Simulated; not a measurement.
**SnPt (model cell, started as CsCl type): a soft mode frozen in**

Wanted: the energy along a soft mode of SnPt (model cell, started as CsCl type) and the structure at the end.

Calculated with an electronic-structure code; DFT PBE, scalar-relativistic, plane waves, PAW.

The structure was built from a prototype and need not be the compound's stable phase.

### 1. The starting structure

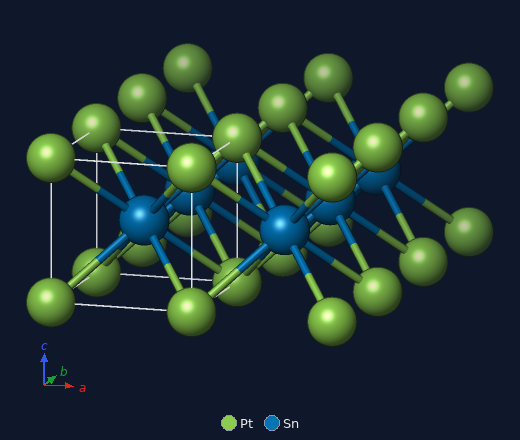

Start, viewed slightly off an axis; platinum green, tin blue. 2×3×1 cells are drawn. Some periodic images of atoms are drawn too.

### 2. The dispersion

The cell comes from relaxations at this level that are not shown. Stability and thermal properties need the whole zone. Linear response on a 4×4×4 q mesh gives force constants as far as a supercell of that size would.

Contents of input.yaml:

```yaml
crystal:
  lattice:
    - [3.3808514485, 0.0, 0.0]
    - [0.0, 3.3808514485, 0.0]
    - [0.0, 0.0, 3.3808514485]
  atoms:
    - { symbol: Pt, position: [0.0, 0.0, 0.0] }
    - { symbol: Sn, position: [0.5, 0.5, 0.5] }
kpoints:
  mp_grid: { grid: [12, 12, 12] }
hamiltonian:
  xc: pbe
scf:
  occupations: { method: methfessel_paxton, width: 0.15 }
output:
  eigenvalues: true
phonons:
  method: dfpt
  qmesh: [4, 4, 4]
  temperatures: { t_max: 1000, t_step: 50 }
  qpath:
    path:
      - [[0.0, 0.0, 0.0], [0.0, 0.5, 0.0], [0.5, 0.5, 0.0], [0.0, 0.0, 0.0], [0.5, 0.5, 0.5], [0.0, 0.5, 0.0]]
      - [[0.5, 0.5, 0.5], [0.5, 0.5, 0.0]]
    npoints: 10
```

Run with:

```bash
$ dft run input.yaml --threads 4 --pin off --max-ram 7168MiB --backend cpu --events-out ev --progress --plain --runs-dir out
```

Numbers of over 12 decimals in the logs are rounded to 6 here.

What it wrote:

```text
Engine: dft, x86_64-unknown-linux-gnu
Pseudopotentials: kind: paw
Pseudopotential: Pt, paw, valence charge 18, recommended cutoff 420 eV (normal), Pt.paw
Pseudopotential: Sn, paw, valence charge 14, recommended cutoff 420 eV (normal), Sn.paw
Functional definition: PBE
  parameter kappa = 0.804
  parameter beta = 0.066725
  exchange = pbe_x(kappa = kappa, mu = beta*pi^2/3)
  correlation = pbe_c(beta = beta)
Crystal: 2 atoms, lattice volume = 38.644 Å³
Basis set: ecut = 420 eV, 739 PW (Γ), exchange–correlation on 48×48×48 points (8 copies of the dense FFT grid, shifted against one another)
Bands: 20, of which v1, the nominal top of the filled ones, is band 16 counted from 1 (15 counted from 0)
Symmetry: 48 space group operations
k-points: 84 of 1728
Non-local potential: Pt, projectors of the file, l = 0: 3, l = 1: 2, l = 2: 2, l = 3: 1
Non-local potential: Sn, projectors of the file, l = 0: 2, l = 1: 2, l = 2: 2, l = 3: 2
PAW form: soft (Blöchl's): semilocal exchange-correlation on the pseudo side does not see the compensation charge
PAW one-centre angular grid: Pt, 590 points (default); XC on 64 Gauss nodes
PAW one-centre angular grid: Sn, 590 points (default); XC on 64 Gauss nodes
Initial density: superposition of atomic densities (neutral atoms: chi_scale 0, normalization atom), corrected by the library's trained network
Initial wavefunctions: pseudopotential atomic-orbital guess
Functional: x = pbe(κ = 0.804, μ = 0.219515), c = pbe(β = 0.066725)
SCF iter   1: F=—  HF=-18547.646165 eV  |F-HF|=—  |Δ(HF+E_count)|=         —  Δρ=2.39e-3  dr2=1.93e-3  ethr=1.77e-3  ⟨swp⟩=5.2  Hψ=7314  notcnv=0
preconditioner: auto → Kerker (q_TF=auto, 2.644 Å⁻¹)  [metal: Δε(μ)=0.035 eV  Ē_g=15.954 eV  σ=0.150 eV  W_gap=0.19  n_scr=18 (ndim 8)  ℏωp=29.3 eV  f_vac=0.000  D(μ)=1.21/eV (n_scr^D=6)]
SCF iter   2: F=—  HF=-18547.645501 eV  |F-HF|=—  |Δ(HF+E_count)|=   6.63e-4  S|Δr|=    0.00e0  Δρ=1.41e-3  dr2=5.19e-4  ethr=6.03e-6  ⟨swp⟩=2.4  Hψ=3059  notcnv=0
SCF iter   3: F=—  HF=-18547.645527 eV  |F-HF|=—  |Δ(HF+E_count)|=   2.53e-5  S|Δr|=    0.00e0  Δρ=3.60e-4  dr2=6.22e-5  ethr=1.62e-6  ⟨swp⟩=2.5  Hψ=2377  notcnv=0
SCF iter   4: F=—  HF=-18547.645510 eV  |F-HF|=—  |Δ(HF+E_count)|=   1.65e-5  S|Δr|=    0.00e0  Δρ=9.77e-5  dr2=3.82e-6  ethr=1.94e-7  ⟨swp⟩=2.0  Hψ=1973  notcnv=0
SCF iter   5: F=—  HF=-18547.645508 eV  |F-HF|=—  |Δ(HF+E_count)|=   2.35e-6  S|Δr|=    0.00e0  Δρ=2.16e-5  dr2=1.30e-7  ethr=1.19e-8  ⟨swp⟩=2.2  Hψ=2595  notcnv=0
SCF iter   6: F=—  HF=-18547.645511 eV  |F-HF|=—  |Δ(HF+E_count)|=   3.05e-6  S|Δr|=    0.00e0  Δρ=5.24e-6  dr2=7.92e-9  ethr=4.07e-10  ⟨swp⟩=2.3  Hψ=2656  notcnv=0
SCF iter   7: F=—  HF=-18547.645511 eV  |F-HF|=—  |Δ(HF+E_count)|=   3.60e-9  S|Δr|=    0.00e0  Δρ=1.03e-6  dr2=4.98e-10  ethr=2.48e-11  ⟨swp⟩=2.0  Hψ=2633  notcnv=0
SCF iter   8: F=-18547.645511 eV  HF=-18547.645511 eV  |F-HF|=3.64e-12  |Δ(HF+E_count)|=  5.09e-11  S|Δr|=    0.00e0  Δρ=1.86e-7  dr2=7.57e-12  ethr=1.00e-12  ⟨swp⟩=4.8  Hψ=8762  notcnv=0
SCF 1 converged in 8 iterations: F = -18547.645511 eV  dr2 = 7.57e-12
  greatest PAW one-centre occupation: 1.000 electrons in one spin orbital (limit 2), on the Pt atom at site 0 (counted from 0), in its partial waves of l = 0
Initial density: read from a saved state, or passed on in memory by an earlier SCF of this step, an earlier step, the calling program or the single point that the run made first
iter 1 solved again at ethr=1.38e-8 eV; its pass at ethr=3.10e-3 eV (dr2=4.42e-6 eV) is discarded
SCF iter   1: F=—  HF=-18547.645508 eV  |F-HF|=—  |Δ(HF+E_count)|=         —  Δρ=6.37e-7  dr2=1.09e-10  ethr=1.38e-8  ⟨swp⟩=4.3  Hψ=12947  notcnv=0
eigensolver tolerance schedule: the retry pair's looser diagonalisation over-reported the residual by 40625.32 of it (diagonalisation noise at 0.22 of the residual, at the tolerance the schedule requests for it); recorded, not acted on — ethr = c·dr2/N_el stays at c = 1.0e-1
preconditioner: auto → Kerker (q_TF=auto, 2.644 Å⁻¹)  [metal: Δε(μ)=0.027 eV  Ē_g=15.937 eV  σ=0.150 eV  W_gap=0.15  n_scr=18 (ndim 8)  ℏωp=29.3 eV  f_vac=0.000  D(μ)=1.22/eV (n_scr^D=6)]
SCF iter   2: F=—  HF=-18547.645511 eV  |F-HF|=—  |Δ(HF+E_count)|=   2.57e-6  S|Δr|=    0.00e0  Δρ=4.20e-7  dr2=8.31e-11  ethr=1.00e-12  ⟨swp⟩=2.9  Hψ=3510  notcnv=0
SCF iter   3: F=—  HF=-18547.645511 eV  |F-HF|=—  |Δ(HF+E_count)|=  1.82e-11  S|Δr|=    0.00e0  Δρ=2.43e-7  dr2=2.62e-11  ethr=1.00e-12  ⟨swp⟩=1.0  Hψ=1680  notcnv=0
SCF iter   4: F=-18547.645511 eV  HF=-18547.645511 eV  |F-HF|=7.28e-12  |Δ(HF+E_count)|=  3.64e-12  S|Δr|=    0.00e0  Δρ=7.89e-8  dr2=2.33e-12  ethr=1.00e-12  ⟨swp⟩=1.5  Hψ=3876  notcnv=0
SCF 2 converged in 4 iterations: F = -18547.645511 eV  dr2 = 2.33e-12
phonons: the bands overlap, so this run is a metal and interpolates without the dipole-dipole term. If the crystal is really an insulator or semiconductor, its LO-TO splitting is missing
NSCF: frozen V_eff on 84 k-points
NSCF: frozen V_eff on 196 k-points
DFPT response loops at q = (0, 0, 0) (fractional): preconditioner auto → Kerker (q_TF=auto, 2.644 Å⁻¹) (partly filled bands, converged f_vac=0.000); β = 1.00, the filter's whole step (`scf.mixing.beta` (0.50) is not read by the response loops under this deck's `scf.mixing.preconditioner`; to damp them name `kerker` or `kerker_dos`, under which they read `scf.mixing.beta`, and type it under 1.00, their step now; both keys bind the ground state too); Broyden in place of MSR1
NSCF: frozen V_eff on 1176 k-points
DFPT response loops at q = (0, 0, 0.25) (fractional): mixed as the last ones told, above
NSCF: frozen V_eff on 686 k-points
DFPT response loops at q = (0, 0, -0.5) (fractional): mixed as the last ones told, above
NSCF: frozen V_eff on 2016 k-points
DFPT response loops at q = (0, 0.25, 0.25) (fractional): mixed as the last ones told, above
NSCF: frozen V_eff on 1176 k-points
DFPT response loops at q = (0, 0.25, -0.5) (fractional): mixed as the last ones told, above
NSCF: frozen V_eff on 686 k-points
DFPT response loops at q = (0, -0.5, -0.5) (fractional): mixed as the last ones told, above
NSCF: frozen V_eff on 1872 k-points
DFPT response loops at q = (0.25, 0.25, 0.25) (fractional): mixed as the last ones told, above
NSCF: frozen V_eff on 2016 k-points
DFPT response loops at q = (0.25, 0.25, -0.5) (fractional): mixed as the last ones told, above
NSCF: frozen V_eff on 1176 k-points
DFPT response loops at q = (0.25, -0.5, -0.5) (fractional): mixed as the last ones told, above
NSCF: frozen V_eff on 392 k-points
DFPT response loops at q = (-0.5, -0.5, -0.5) (fractional): mixed as the last ones told, above
SCF converged after 8 iterations
Stability not checked: this state was not tested for a lower state beside it, because cold or Methfessel-Paxton smearing, or corrected tetrahedra, fill the levels in a way that the test cannot read (fill_not_monotonic; see scf.lower_state_search)
Free energy (F): -18547.645511 eV
Harris-Foulkes:  -18547.645511 eV  (|F-HF|=3.64e-12)
Internal energy: -18547.644956 eV  (E = F + TS)
E sigma→0 (E₀):  -18547.645372 eV
Entropy (-TS):   -0.000555 eV (-0.277 meV/atom)
Fermi energy:    17.167225 eV
--- Per-component energies (eV) ---
  E_band       = -235.147886
  E_kinetic    = 826.792546
  E_local      = -2422.935059  (includes V_loc(G=0)·N_el)
  E_nonlocal   = 169.128330
  E_hartree    = 1119.269213
  E_xc         = -644.456895
  E_vxc        = -399.152324  (∫ρ·V_xc dr)
  E_paw        = -13592.731531  (= ΣΔE_a)
  E_vpaw       = -647.519872  (= ΣTr[D̂ρ^β])
  E_aug_tail   = 0.000195  (compensation charges beyond the density's cutoff)
  E_ewald      = -4002.711756
  E_smearing   = -0.000555  (= −TS)
  E_closure    = 0.000000  (closes the sum)
  Σ components = -18547.645511   (vs F -18547.645511, Δ=0.00e0)
--- Band table (eV; the first three rows and the last of 84) ---
  k-point 0: bands = [... 12 lower, 14.8225, 14.8225, 14.8225, 19.1417, 19.1417, 19.1417, 21.6444, 26.2671]
  k-point 1: bands = [... 12 lower, 14.7025, 14.7025, 14.8221, 18.2816, 19.3807, 19.3807, 22.3240, 26.1375]
  k-point 2: bands = [... 12 lower, 14.4162, 14.4162, 14.8210, 16.9463, 20.0244, 20.0244, 23.1403, 25.7992]
  k-point 83: bands = [... 12 lower, 13.2510, 15.6629, 15.6629, 19.3232, 19.3232, 19.3232, 19.3275, 20.6425]
--- Phonons (Γ-DFPT): 2 representative perturbations + reference (Σ response iterations 6) ---
  ASR residual: 1.647e-4 → 0.000e0 eV/Å²; symmetrization residual: 3.937e-5 eV/Å²
  ASR residual per site (eV/Å²): 6.16e-5 1.65e-4
  Γ frequencies (cm⁻¹): 0.00 0.00 0.00 72.75 72.75 72.75
--- Phonons (arbitrary-q DFPT): 10 irreducible q on the 4×4×4 mesh ---
  q = [0.0000, 0.0000, 0.0000] (star 1, of the zone-centre solve; hermiticity 5.48e-5, symmetrization 3.67e-12): -0.00 0.00 0.00 72.75 72.75 72.75
  q = [0.0000, 0.0000, 0.2500] (star 6, 4 solved perturbations in 1848 linear systems a pass and spin channel, the states on 588 of 1728 k-point pairs; hermiticity 1.24e-5, symmetrization 6.32e-13): 20.33 20.33 39.01 76.68 76.68 116.54
  q = [0.0000, 0.0000, -0.5000] (star 3, 4 solved perturbations in 1078 linear systems a pass and spin channel, the states on 343 of 1728 k-point pairs; hermiticity 7.00e-9, symmetrization 3.07e-10): 39.25 44.71 44.71 71.26 71.26 155.95
  q = [0.0000, 0.2500, 0.2500] (star 12, 4 solved perturbations in 3108 linear systems a pass and spin channel, the states on 1008 of 1728 k-point pairs; hermiticity 1.39e-5, symmetrization 1.53e-13): 11.19 26.31 40.42 69.69 106.64 121.33
  q = [0.0000, 0.2500, -0.5000] (star 12, 6 solved perturbations on 588 of 1728 k-point pairs; hermiticity 6.80e-6, symmetrization 5.51e-9): -32.67 37.45 43.53 63.01 110.25 143.93
  q = [0.0000, -0.5000, -0.5000] (star 3, 4 solved perturbations in 1078 linear systems a pass and spin channel, the states on 343 of 1728 k-point pairs; hermiticity 7.22e-6, symmetrization 2.06e-10): -44.95 -44.95 -12.26 53.40 131.64 131.64
  q = [0.2500, 0.2500, 0.2500] (star 8, 2 solved perturbations on 936 of 1728 k-point pairs; hermiticity 4.36e-6, symmetrization 1.52e-12): 12.88 31.11 31.11 109.77 109.77 118.83
  q = [0.2500, 0.2500, -0.5000] (star 12, 4 solved perturbations in 3108 linear systems a pass and spin channel, the states on 1008 of 1728 k-point pairs; hermiticity 8.54e-7, symmetrization 1.89e-9): -38.29 16.51 53.24 102.57 108.20 135.23
  q = [0.2500, -0.5000, -0.5000] (star 6, 4 solved perturbations in 1848 linear systems a pass and spin channel, the states on 588 of 1728 k-point pairs; hermiticity 3.06e-6, symmetrization 1.42e-9): 23.47 23.47 45.14 96.20 131.51 131.51
  q = [-0.5000, -0.5000, -0.5000] (star 1, 2 solved perturbations on 196 of 1728 k-point pairs; hermiticity 4.93e-11, symmetrization 2.46e-11): 59.26 59.26 59.26 121.46 121.46 121.46
  sum rule: each row above includes the acoustic sum rule's correction from the zone centre's row sums; it moved no ω² by more than (0.61 cm⁻¹)²
  mesh force constants: q→R imaginary residual 3.01e-18; ASR residual 1.647e-4 → 0.000e0 eV/Å²; symmetrization residual 2.665e-15 eV/Å²
  interpolated dispersion: 62 rows × 6 modes
  density of states and harmonic sums: on the 20×20×20 q-mesh, interpolated from the force constants of a 4×4×4 supercell (no non-analytic term)
  largest difference from the sums on the solved wave vectors: F 5.33e-2 eV, S 6.94e-5 and C_V 1.61e-5 eV/K
  zero-point energy: 0.024332 eV/cell   skipped modes (ω ≤ 0): 205, of them read as no rigid motion or as one in doubt: 202 (7.494e-1 modes/cell left out, lowest -44.95 cm⁻¹)   left out of the sums: 1.25e-1 of the cell's modes: C_V's classical limit lies that fraction below 3 k_B per atom; for a crystal, a wire or a layer, F and S can be off by more, and a phonons.interpolated_qmesh denser along its periods is the remedy for the sampling
```

The job ended after 7.3 min (4 threads of Intel Xeon Platinum 8259CL at 2.50GHz (Skylake/Cascade Lake), shared host; peak memory 2.1 GiB).

Reading the cycles: dr2 is the Hartree energy of the density residual (eV), the measure of convergence; HF is the Harris–Foulkes estimate of the energy, which meets the free energy F at convergence.

This step gave:

```yaml
volume_per_atom: 19.32 Å³
gap_on_the_k_mesh: 0 eV
sum_rule_residual_before_enforcement: 1.65e-4 eV/Å²
lowest_frequency_on_the_path: -44.95 cm⁻¹
point_group: m-3m
highest_frequency_on_the_path_or_at_a_solved_wavevector: 156 cm⁻¹
highest_optical_mode_at_the_zone_centre_no_lo_to_term: 72.75 cm⁻¹
lowest_optical_zone_centre_mode: 72.75 cm⁻¹
lowest_mode_on_the_q_mesh_acoustic_modes_at_gamma_apart: -44.95 cm⁻¹
```

Frequencies (cm⁻¹) solved at each irreducible wavevector; negative means imaginary. Frequencies by wavevector, by row:

```
q in reciprocal lattice units  star  mode 1  mode 2  mode 3  mode 4  mode 5  mode 6
                        0 0 0     1       0       0       0    72.8    72.8    72.8
                     0 0 0.25     6    20.3    20.3      39    76.7    76.7   116.5
                     0 0 -0.5     3    39.2    44.7    44.7    71.3    71.3   155.9
                  0 0.25 0.25    12    11.2    26.3    40.4    69.7   106.6   121.3
                  0 0.25 -0.5    12   -32.7    37.5    43.5      63   110.2   143.9
                  0 -0.5 -0.5     3     -45     -45   -12.3    53.4   131.6   131.6
               0.25 0.25 0.25     8    12.9    31.1    31.1   109.8   109.8   118.8
               0.25 0.25 -0.5    12   -38.3    16.5    53.2   102.6   108.2   135.2
               0.25 -0.5 -0.5     6    23.5    23.5    45.1    96.2   131.5   131.5
               -0.5 -0.5 -0.5     1    59.3    59.3    59.3   121.5   121.5   121.5
```

Interpolated from a 4×4×4 q mesh. Phonon branches along the path, in cm⁻¹:

```
    point  branch 1  branch 2  branch 3  branch 4  branch 5  branch 6
        Γ         0         0         0        73        73        73
        X        39        45        45        71        71       156
        M       -45       -45       -12        53       132       132
        Γ         0         0         0        73        73        73
        R        59        59        59       122       122       122
        X        39        45        45        71        71       156
jump to R        59        59        59       122       122       122
        M       -45       -45       -12        53       132       132
```

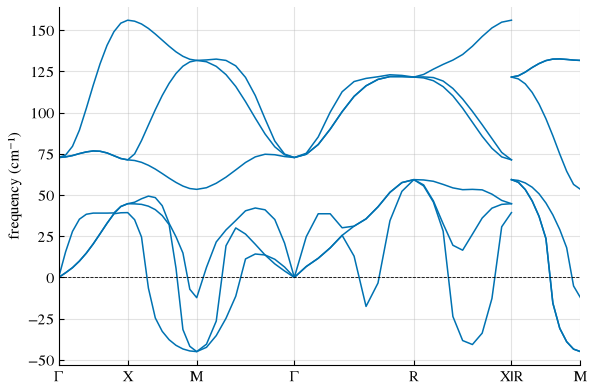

Phonon branches along the path.

Symmetry leaves 10 wavevectors to solve. The lowest mode among them, the acoustic zeros apart, lies at q = (0, -0.5, -0.5) and is imaginary, 45.0i cm⁻¹, so the energy falls along it.

### 3. The mode frozen in, largest atomic shift 0 Å

The mode followed lies at q = (0, -0.5, -0.5) with frequency 45.0i cm⁻¹ and is 2-fold degenerate, the softest among the wavevectors solved. At small amplitude the distorted cell has space group no. 65 by a symmetry search on the positions. The undistorted cell that holds it gives the zero of energy on the same k mesh.

System of this step: SnPt (model cell, started as CsCl type). It takes space group Pm-3m (No. 221, cubic). Conventional cell: a = 3.381 Å, b = 3.381 Å, c = 3.381 Å, α = 90.00°, β = 90.00°, γ = 90.00°. Nearest to Pt lie 8 Sn at 2.93 Å. Nearest to Sn lie 8 Pt at 2.93 Å. Farther neighbours are not listed.

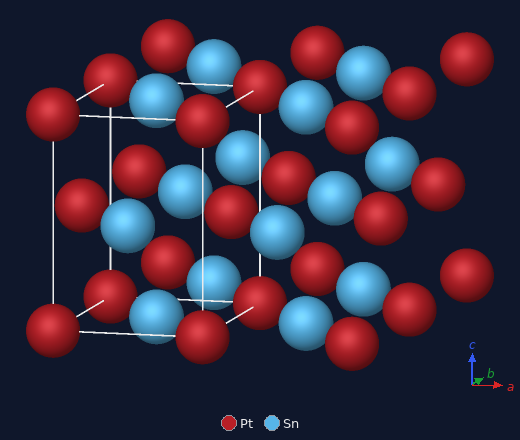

The cell of this step (platinum red, tin blue). 2×2×1 cells are drawn. Some periodic images of atoms are drawn too.

Contents of input.yaml:

```yaml
crystal:
  lattice:
    - [-3.3808514485, 0.0, 0.0]
    - [0.0, -3.3808514485, -3.3808514485]
    - [0.0, -3.3808514485, 3.3808514485]
  atoms:
    - { symbol: Pt, position: [0.0, 0.5, 0.5] }
    - { symbol: Pt, position: [0.0, 1.0, 1.0] }
    - { symbol: Sn, position: [0.5, 0.0, 0.5] }
    - { symbol: Sn, position: [0.5, 0.5, 0.0] }
kpoints:
  mp_grid: { grid: [12, 8, 8] }
hamiltonian:
  xc: pbe
scf:
  occupations: { method: methfessel_paxton, width: 0.15 }
output:
  forces: true
  stress: true
  eigenvalues: true
```

What it wrote:

```text
[...]
Crystal: 4 atoms, lattice volume = 77.287 Å³
Basis set: ecut = 420 eV, 1507 PW (Γ), exchange–correlation on 48×64×64 points (8 copies of the dense FFT grid, shifted against one another)
Bands: 39, of which v1, the nominal top of the filled ones, is band 32 counted from 1 (31 counted from 0)
Symmetry: 32 space group operations
[...]
k-points: 105 of 768
[...]
k-point 0: bands = [... 28 lower, 14.8149, 14.8167, 15.6046, 17.2610, 17.3600, 19.1411, 19.1416, 19.1416, ... 3 higher]
  k-point 1: bands = [... 28 lower, 14.7063, 14.7893, 15.7166, 17.2809, 17.9891, 18.5560, 18.9438, 19.4077, ... 3 higher]
  k-point 2: bands = [... 28 lower, 14.4671, 14.7178, 16.0334, 17.2377, 17.8055, 18.4370, 19.5938, 20.1074, ... 3 higher]
  k-point 104: bands = [... 28 lower, 14.2131, 14.2131, 15.6040, 15.6040, 17.2595, 17.2595, 17.3601, 17.3601, ... 3 higher]
[key lines of the parts left out:]
SCF converged after 6 iterations
Free energy (F): -37095.294806 eV
Fermi energy:    17.179017 eV
P = ⅓ Tr σ = -0.0604 GPa (-0.604 kbar)
```

Run time: 4 s. Hardware: 4 threads; peak memory 0.59 GiB.

This step gave:

- pressure: -0.06039 GPa
- energy from the undistorted cell: 0 meV/atom

The run ends at a pressure of -0.06 GPa.

### 4. The mode frozen in, largest atomic shift 0.14 Å

The atoms are moved along the unstable eigenvector, the largest shift by 0.14 Å, with the cell fixed.

input.yaml, the sections that differ from step 3:

```yaml
crystal:
  lattice:
    - [-3.3808514485, 0.0, 0.0]
    - [0.0, -3.3808514485, -3.3808514485]
    - [0.0, -3.3808514485, 3.3808514485]
  atoms:
    - { symbol: Pt, position: [0.0, 0.4792951565, 0.5207048435] }
    - { symbol: Pt, position: [0.0, 1.0207048435, 0.9792951565] }
    - { symbol: Sn, position: [0.5, -0.0106224515, 0.4893775485] }
    - { symbol: Sn, position: [0.5, 0.5106224515, 0.0106224515] }
# kpoints, hamiltonian, scf, output: as in step 3
```

What it wrote:

```text
[...]
Crystal: 4 atoms, lattice volume = 77.287 Å³
Basis set: ecut = 420 eV, 1507 PW (Γ), exchange–correlation on 48×64×64 points (8 copies of the dense FFT grid, shifted against one another)
Bands: 39, of which v1, the nominal top of the filled ones, is band 32 counted from 1 (31 counted from 0)
Symmetry: 8 space group operations
[...]
k-points: 147 of 768
[...]
k-point 0: bands = [... 28 lower, 14.8759, 14.9749, 15.4682, 17.1766, 17.2875, 19.1416, 19.1881, 19.5128, ... 3 higher]
  k-point 1: bands = [... 28 lower, 14.8224, 14.8308, 15.5747, 17.1909, 17.9085, 18.6964, 19.2009, 19.4080, ... 3 higher]
  k-point 2: bands = [... 28 lower, 14.4933, 14.7666, 15.8688, 17.1146, 17.9840, 18.5950, 19.5951, 20.1068, ... 3 higher]
  k-point 146: bands = [... 28 lower, 14.3056, 14.4761, 15.6172, 15.6404, 17.1274, 17.2573, 17.3476, 17.3771, ... 3 higher]
[key lines of the parts left out:]
SCF converged after 6 iterations
Free energy (F): -37095.312356 eV
Fermi energy:    17.128881 eV
P = ⅓ Tr σ = 0.3195 GPa (3.195 kbar)
```

Elapsed: 6.1 s, on 4 threads; peak memory 0.65 GiB; 18 s of CPU time.

Numbers from this step:

- pressure: 0.3195 GPa
- energy from the undistorted cell: -4.553 meV/atom

The energy, extrapolated to zero smearing, is -4.55 meV/atom against the undistorted cell.

The run ends at a pressure of 0.32 GPa, with forces up to 0.029 eV/Å.

(Continued in part 2 of 2.)

[Logs are printed without paths, hosts, clocks, repeated set-up lines and the standing remarks that a program may print on its own settings, such as how far it seeks lower states.]

[Hosts, paths, dates, database ids (printed as entryN), source tags and the programs' standing remarks are cut or masked in the printed files.]
